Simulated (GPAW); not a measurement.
# Work function of 1T-TiSSe monolayer at several levels, part 2 of 2

Wanted: work functions and dipole of 1T-TiSSe monolayer, with the cost of each level.

GPAW 26.7.0; GPAW, PAW setups; layer in a repeated cell with vacuum, relaxation of atoms and in-plane cell (the session's first sound run).

So far, upper work function (eV): step 3 (the slab's potential, PBE, GPAW) 5.50; step 5 (RPBE) 5.40; step 6 (revPBE) 5.40; step 7 (LDA) 5.75; step 8 (GPAW, PAW setups) 5.69.

## Step 9: Real-space grid: mode = "fd"

Level of this step: GPAW, PAW setups; slab in vacuum (GPAW).

A real-space grid is a second complete basis, so it checks the plane-wave result.

The input, run.py:

```python
import json
import numpy as np
from ase import Atoms
from gpaw import GPAW

slab = Atoms(
    ['Se', 'Ti', 'S'],
    positions=[
        [1.73540, 1.00194, 8.00000],
        [0.00000, 0.00000, 9.62995],
        [0.00000, 2.00386, 10.97427]],
    cell=[[3.47079, -0.0, 0.0], [-1.7354, 3.0058, 0.0], [0.0, 0.0, 18.9743]],
    pbc=[True, True, False])

slab.calc = GPAW(mode='fd', h=0.18, xc='PBE', kpts={'size': (9, 9, 1), 'gamma': True},
                 occupations={'name': 'fermi-dirac', 'width': 0.05}, nbands='160%',
                 convergence={'density': 1e-05}, maxiter=200,
                 poissonsolver={'dipolelayer': 'xy'},
                 symmetry={'tolerance': 1e-3}, txt='slab.txt')
result = {}
energy = slab.get_potential_energy()
fermi = slab.calc.get_fermi_level()
v = slab.calc.get_electrostatic_potential().mean((0, 1)) - fermi
n = slab.calc.get_pseudo_density().mean((0, 1))
L = slab.cell[2, 2]
z = np.arange(len(v)) * L / len(v)
low, high = slab.positions[:, 2].min(), slab.positions[:, 2].max()
below, above = np.interp([low - 5.8, high + 5.8], z, v)
slopes = [np.interp(x, z, np.gradient(v, z)) for x in (low - 5.8, high + 5.8)]
eps = np.array([[slab.calc.get_eigenvalues(k, s) for k in range(len(slab.calc.get_ibz_k_points()))]
                for s in range(slab.calc.get_number_of_spins())]) - fermi
top, bottom = eps[eps < 0].max(), eps[eps > 0].min()
dipole = slab.get_dipole_moment()[2]
print(f'energy {energy:.4f} eV, Fermi level {fermi:.4f} eV, dipole {dipole:.5f} e A')
print(f'potential 5.8 A off the faces, from the Fermi level: lower {below:.4f} eV, upper {above:.4f} eV')
print(f'slope of the potential there: lower {slopes[0]:.5f}, upper {slopes[1]:.5f} eV/A')
print(f'nearest levels on the mesh: {top:.4f} and {bottom:.4f} eV')
print('magnetic moment', round(slab.get_magnetic_moment(), 3))
result.update(energy=energy, fermi=fermi, dipole=dipole, below=below, above=above, slopes=slopes, edges=[top, bottom],
              z=z.tolist(), v=v.tolist(), n=n.tolist(), positions=slab.positions.tolist(),
              forces=slab.get_forces(apply_constraint=False).tolist(), moments=slab.get_magnetic_moments().tolist())
json.dump(result, open('result.json', 'w'))
```

The run is started by

```bash
$ OMP_NUM_THREADS=1 OPENBLAS_NUM_THREADS=1 python run.py
```

The log of the run:

```text
energy -17.8669 eV, Fermi level -5.4624 eV, dipole -0.00422 e A
potential 5.8 A off the faces, from the Fermi level: lower 5.4259 eV, upper 5.4989 eV
slope of the potential there: lower -0.00001, upper 0.00000 eV/A
nearest levels on the mesh: -0.3067 and 0.0427 eV
magnetic moment 0.0
```

Elapsed: 39 s, on 1 thread of Intel Xeon Platinum 8559C (Emerald Rapids), shared host; peak memory 0.34 GiB.

This step gave:

* dipole along the normal: -0.004217 e·Å
* levels nearest the Fermi level on the mesh: -0.3067, 0.04271 eV from the Fermi level
* upper work function: 5.499 eV
* lower work function: 5.426 eV

Electrostatic potential energy of an electron (without an applied field's), less the Fermi level, planar mean against z:

| z (Å) | electrostatic potential energy of an electron (without an applied field's), less the Fermi level, planar mean (eV) |
| --- | --- |
| 0 | 5.46 |
| 1 | 5.43 |
| 2 | 5.43 |
| 3 | 5.43 |
| 4 | 5.43 |
| 5 | 5.42 |
| 6 | 5.31 |
| 7 | 2.97 |
| 8 | -17.7 |
| 9 | -4.89 |
| 10 | -9.63 |
| 11 | -15.3 |
| 12 | 3.80 |
| 13 | 5.43 |
| 14 | 5.50 |
| 15 | 5.50 |
| 16 | 5.50 |
| 17 | 5.50 |
| 18 | 5.50 |

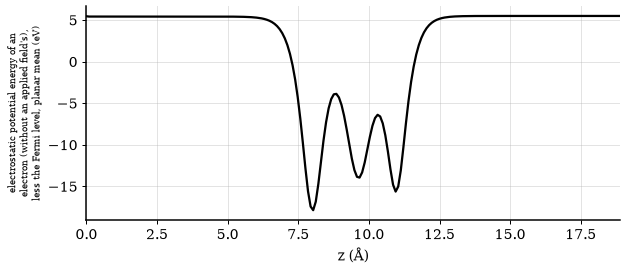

Electrostatic potential energy of an electron (without an applied field's), less the Fermi level, planar mean against z.

The upper face's work function is 5.499 eV, against 5.498 eV in the first plane-wave PBE run at this geometry.

## Step 10: Atomic orbitals: mode = "lcao"

Atom-centred orbitals end a few angstrom from the surface, which tests how much the density's tail matters.

Edit run.py of step 9 so:

```diff
@@ -14,4 +14,4 @@
 
-slab.calc = GPAW(mode='fd', h=0.18, xc='PBE', kpts={'size': (9, 9, 1), 'gamma': True},
-                 occupations={'name': 'fermi-dirac', 'width': 0.05}, nbands='160%',
+slab.calc = GPAW(mode='lcao', basis='dzp', h=0.18, xc='PBE', kpts={'size': (9, 9, 1), 'gamma': True},
+                 occupations={'name': 'fermi-dirac', 'width': 0.05}, nbands='120%',
                  convergence={'density': 1e-05}, maxiter=200,
```

The log of the run:

```text
energy -17.3174 eV, Fermi level -5.4249 eV, dipole -0.00735 e A
potential 5.8 A off the faces, from the Fermi level: lower 5.3613 eV, upper 5.4886 eV
slope of the potential there: lower 0.00000, upper 0.00000 eV/A
nearest levels on the mesh: -0.3196 and 0.0420 eV
magnetic moment 0.0
```

Wall time 49 s (1 thread); peak memory 0.25 GiB.

Numbers from this step:

```
dipole along the normal                    : -0.007348 e·Å
levels nearest the Fermi level on the mesh : -0.3196, 0.04197 eV from the Fermi level
upper work function                        : 5.489 eV
lower work function                        : 5.361 eV
```

The upper face's work function is 5.489 eV, against 5.498 eV in the first plane-wave PBE run at this geometry.

## Step 11: The ladder

Times are for 1 thread of Intel Xeon Platinum 8559C (Emerald Rapids), shared host. The series side by side:

```
no.         run  upper work function (eV)  lower work function (eV)  time  memory (GiB)
  1          pw                     5.498                     5.424  16 s          0.19
  2     vdW DF2                     5.822                     5.729  27 s          0.35
  3        RPBE                     5.398                     5.311  16 s          0.19
  4      revPBE                     5.399                     5.315  16 s          0.19
  5         LDA                     5.753                     5.725  15 s          0.19
  6  optPBE vdW                     5.692                     5.615  27 s          0.35
  7          fd                     5.499                     5.426  39 s          0.34
  8        lcao                     5.489                     5.361  49 s          0.25
```

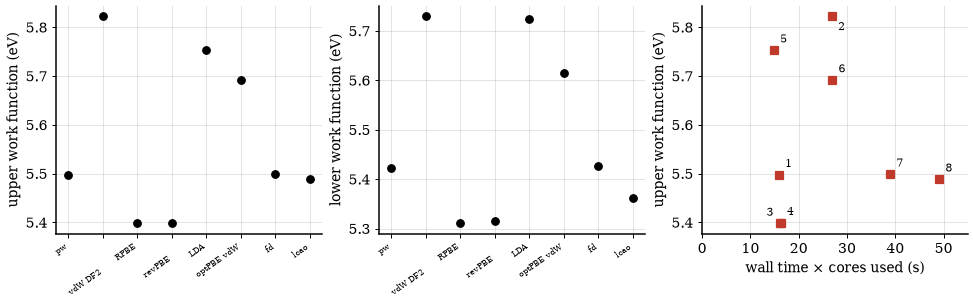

The series as plots; the last panel sets the first result against cost, with the runs numbered as in the table.

## Step 12: Side by side

Results and costs are gathered.

This step: comparison of work functions, dipole and cost (GPAW 26.7.0).

Ladder, by row:

| step | code | work function, upper (eV) | work function, lower (eV) | dipole (e Å) | wall time (s) | peak memory (GiB) | threads |
| --- | --- | --- | --- | --- | --- | --- | --- |
| pw | GPAW | 5.498 | 5.424 | -0.00417 | 15.87 | 0.19 | 1 |
| vdW-DF2 | GPAW | 5.822 | 5.729 | -0.005245 | 26.86 | 0.35 | 1 |
| RPBE | GPAW | 5.398 | 5.311 | -0.00493 | 16.05 | 0.19 | 1 |
| revPBE | GPAW | 5.399 | 5.315 | -0.004745 | 16.25 | 0.19 | 1 |
| LDA | GPAW | 5.753 | 5.725 | -0.001518 | 14.85 | 0.19 | 1 |
| optPBE-vdW | GPAW | 5.692 | 5.615 | -0.004353 | 26.93 | 0.35 | 1 |
| fd | GPAW | 5.499 | 5.426 | -0.004217 | 38.92 | 0.34 | 1 |
| lcao | GPAW | 5.489 | 5.361 | -0.007348 | 49.07 | 0.25 | 1 |

## Step 13: A changed run

One more run, with changed settings.

This step: GPAW, PAW setups; slab in vacuum (GPAW 26.7.0).

Edit run.py of step 10 so:

```diff
@@ -3,3 +3,4 @@
 from ase import Atoms
-from gpaw import GPAW
+from gpaw import GPAW, PW
+from gpaw.external import ConstantElectricField
 
@@ -14,6 +15,7 @@
 
-slab.calc = GPAW(mode='lcao', basis='dzp', h=0.18, xc='PBE', kpts={'size': (9, 9, 1), 'gamma': True},
-                 occupations={'name': 'fermi-dirac', 'width': 0.05}, nbands='120%',
-                 convergence={'density': 1e-05}, maxiter=200,
+slab.calc = GPAW(mode=PW(400), xc='PBE', kpts={'size': (9, 9, 1), 'gamma': True},
+                 occupations={'name': 'fermi-dirac', 'width': 0.05}, nbands='160%',
+                 convergence={'density': 1e-05}, maxiter=100,
                  poissonsolver={'dipolelayer': 'xy'},
+                 external=ConstantElectricField(1.5, [0, 0, 1]),
                  symmetry={'tolerance': 1e-3}, txt='slab.txt')
```

The log of the run:

```text
energy -18.1794 eV, Fermi level -2.6994 eV, dipole 0.59734 e A
potential 5.8 A off the faces, from the Fermi level: lower 11.9762 eV, upper 1.9815 eV
slope of the potential there: lower -0.40941, upper 0.01035 eV/A
nearest levels on the mesh: -0.0855 and 0.1096 eV
magnetic moment 0.0
```

It took 62 s on 1 thread; peak memory 0.26 GiB.

The run finished. A setting was moved off its sound value on purpose, so it serves as a test and not as the result.

The fault put into the input: a field far too strong (field = 1.5).

Side by side:

```csv
quantity,this run,sound run,difference
dipole along the normal (e·Å),0.59734,-0.0041705,0.602
```

One result that differs is the dipole along the normal, 0.597 e·Å against -0.00417 e·Å.

## Step 14: Outcome

- work function, upper and lower face: 5.498 and 5.424 eV
- dipole along the normal: -0.00417 e Å

In words: With plane waves and PBE the work function is 5.50 eV on the upper face and 5.42 eV on the lower. The two faces differ by 0.074 eV, the step that the slab's dipole makes (e p/(ε0 A) gives 0.072 eV), so the dipole layer is needed. Over the sound runs of the table the upper face's work function spans 5.398 (RPBE) to 5.822 eV (vdW-DF2). A level lies at the Fermi level, so the layer came out without a gap at this level of theory, however far the next level lies. The runs had no spin polarisation, so a magnetic state, which thin layers of d-metal atoms can have, wasn't tested. The layer's cell and atoms come from the relaxation; spin-orbit coupling and temperature are left out.

[Logs are printed without paths, hosts, clocks, repeated set-up lines and the standing remarks that a program may print on its own settings, such as how far it seeks lower states.]

[Hosts, paths, dates, database ids (printed as entryN), source tags and the programs' standing remarks are cut or masked in the printed files.]
